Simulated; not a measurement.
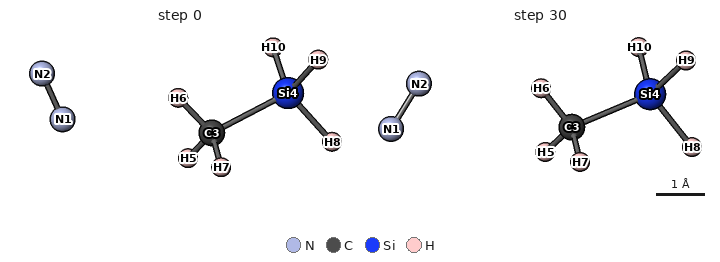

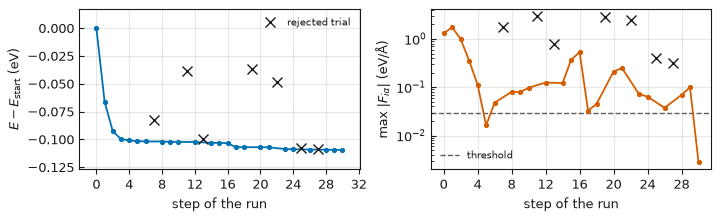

First and last geometry of a relaxation of CH$_{6}$N$_{2}$Si (coarse preliminary run), with the history of the run. A ball-and-stick model, seen at a tilt.

Method: RKS PBE-D4/def2-SVP. Set-up: force threshold 0.03 eV/Å; at most 250 steps.

Did the run converge, and what did it change?

Answer. It converged. N1 moves most after the best rigid fit: 0.71 Å. By element the largest moves are N 0.71 Å, H 0.21 Å, C 0.12 Å, Si 0.05 Å. Among the contacts that change: Si4–H10 1.465 → 1.506 Å, C3–H5 1.087 → 1.109 Å, N1–N2 1.098 → 1.112 Å, C3–Si4 1.895 → 1.890 Å. Over 23 accepted moves (30 points after the start) the energy falls by 0.109 eV. The largest force component goes from 1.3 to 0.0028 eV/Å. The line search rejected the trial steps at points 7, 11, 13, 19, 22, 25, 27 of the run, counted from 0. The forces were under the threshold at step 5 (counted from 0), but the run went on from there.

Limits of the set-up: the start holds two separate molecules, 2.6 Å apart at their closest, whose relative position is a soft coordinate.

Time and hardware: the run behind this (10 atoms in its input) took 22 s (wall time) on 4 threads of Arm Neoverse V1. Command: `dft run in.yaml --threads 4 --pin off --events-out ev --progress --plain --max-ram 9574MiB`. The host was shared with other jobs. The program was a development build.
